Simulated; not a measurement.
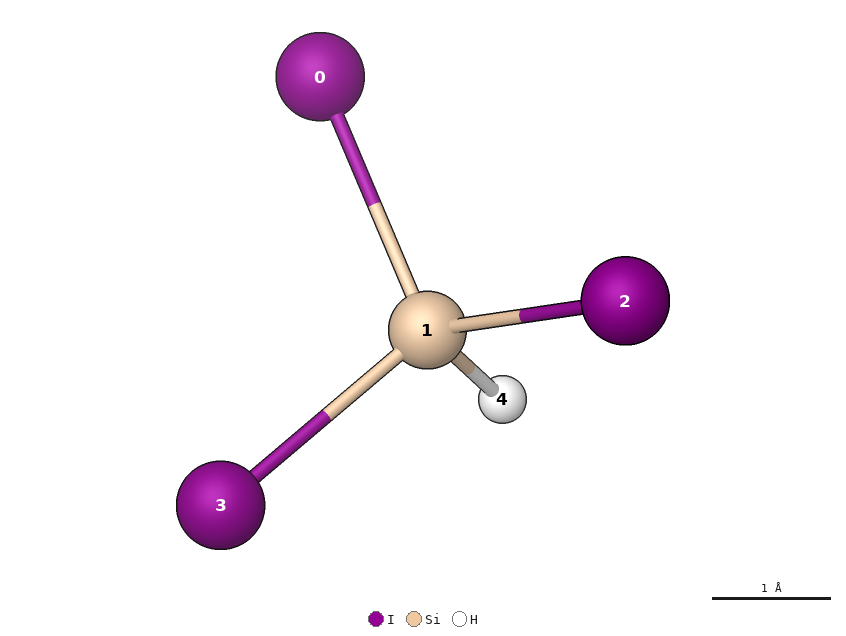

Starting geometry of the run. Atoms are numbered from 0, in the order of the input.

Input:

```yaml
crystal:
  periodic: [false, false, false]
  atoms:
    - {symbol: I, position_ang: [-1.466705, -0.160755, 1.852922]}
    - {symbol: Si, position_ang: [0.070368, 0.135316, -0.000806]}
    - {symbol: I, position_ang: [1.912482, -1.435735, 0.157674]}
    - {symbol: I, position_ang: [-1.086803, -0.115902, -2.118464]}
    - {symbol: H, position_ang: [0.620459, 1.503377, 0.067374]}
basis:
  gaussian: {orbitals: def2-SVP}
hamiltonian: {xc: {name: BLYP}}
md: {timestep: 0.5 fs, n_steps: 50, ensemble: nve, temperature: 1000, initial_velocities: maxwell_boltzmann, seed: 347}
```

It was started with:

```sh
dft run in.yaml --threads 4 --pin off --events-out ev --progress --plain --max-ram 10444MiB
```

Output (its end):

```
mean field -32191.94807410 eV, -1183.0322712372 hartree, gradient 2.4e-5 eV, S^2 0.000000; 0 other end points of the search recorded, 0 dependent functions left out
the calculation of the forces begins
reference -32191.94841171 eV, -1183.0322836441 hartree; 45, 45 occupied and 56, 56 virtual orbitals, 1202 factors
md step    49: t =    24.50 fs  T =   974.4 K  F+E_penalty+E_count = -32191.94807410 eV  E_kin = 0.377860 eV  conserved = -32191.57021417 eV  (26 SCF iters)
these checks for a lower state are left out or cut short: starts, cluster_reference, orbital_swaps, neighbouring_geometries, increment
1202 factors; their error is unknown
mean field -32191.94744985 eV, -1183.0322482961 hartree, gradient 2.4e-5 eV, S^2 0.000000; 0 other end points of the search recorded, 0 dependent functions left out
the calculation of the forces begins
reference -32191.94778747 eV, -1183.0322607037 hartree; 45, 45 occupied and 56, 56 virtual orbitals, 1202 factors
1202 factors; their error is unknown
mean field -32191.94744985 eV, -1183.0322482961 hartree, gradient 2.4e-5 eV, S^2 0.000000; 1 other end points of the search recorded, 0 dependent functions left out
the calculation of the forces begins
reference -32191.94778747 eV, -1183.0322607037 hartree; 45, 45 occupied and 56, 56 virtual orbitals, 1202 factors
md step    50: t =    25.00 fs  T =   972.8 K  F+E_penalty+E_count = -32191.94744985 eV  E_kin = 0.377215 eV  conserved = -32191.57023529 eV  (25 SCF iters)
Total energy: -32191.94778747 eV, -1183.0322607037 hartree
Atom 0 at    -1.520917    -0.148297     1.936183 Å, force    -0.008285     0.068415     0.050295 eV/Å
Atom 1 at     0.067653     0.267209     0.075334 Å, force     0.216562    -0.225509    -0.487518 eV/Å
Atom 2 at     1.944253    -1.459580     0.112915 Å, force    -0.211176     0.464104     0.137268 eV/Å
Atom 3 at    -1.063450    -0.135312    -2.174774 Å, force     0.127851     0.284355     0.399385 eV/Å
Atom 4 at     0.581260     1.705726     0.188029 Å, force    -0.124952    -0.591366    -0.099430 eV/Å
Dipole moment:     0.012091     0.139843     0.076500 e Å
```

The run converged.

Time and hardware: a run of the calculation behind this (5 atoms in its input) took 34 s of wall time on 4 threads of Intel Xeon 6975P-C. The host was shared, and the program was a development build.
